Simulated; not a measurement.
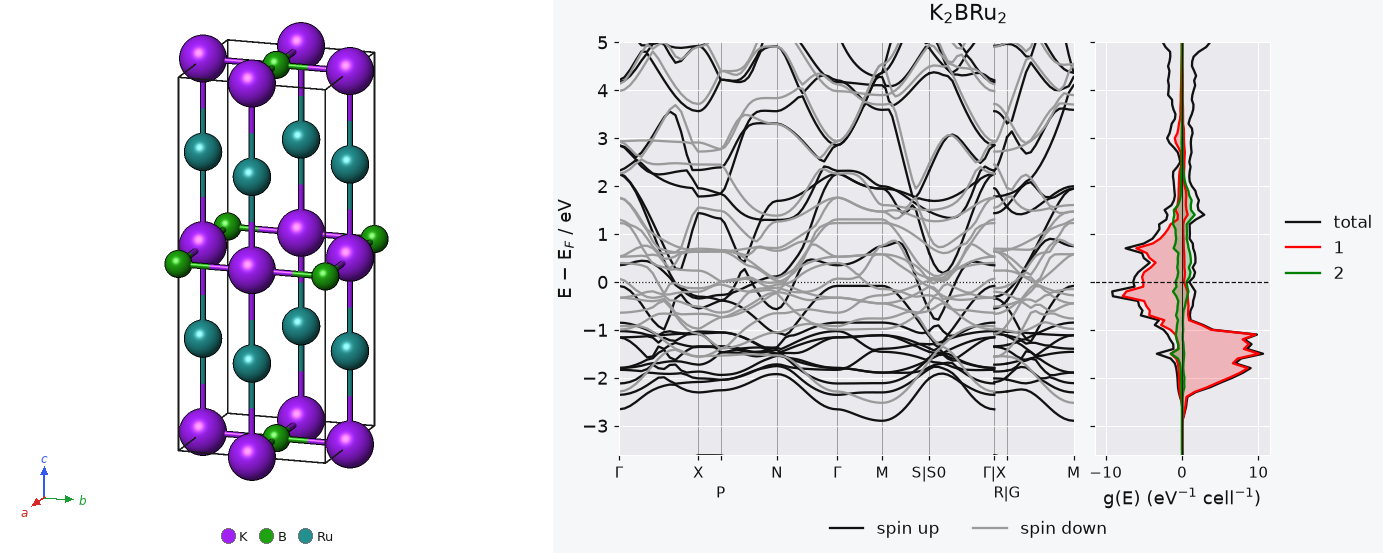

Band structure and density of states, beside the structure. Energies are counted from the Fermi level. The partial curves are projected on Löwdin-orthogonalised atomic shells; they sum to less than the total at higher energies, where shells without a projector contribute. Spin-down states are drawn negative.

System: K₂BRu₂, space group I4/mmm, 5 atoms in the cell.

Level of theory: DFT PBE, scalar-relativistic, plane waves, PAW, spin-polarised, 12×12×12 k mesh.

### Assign each number in the legend. The candidates: B, Ru.

1 is Ru; 2 is B.

### Metal, semiconductor or insulator?

A metal: bands cross the Fermi level along this path.

The structure is an invented one, so it need not be a known or stable phase.

Timing: the run behind this (5 atoms in its input, 3 SCF iterations) took 7.4 min of wall time on one thread of Arm Neoverse N1, with a peak memory of 1.4 GiB. The host was shared, so the time is rough. The program was a development build.
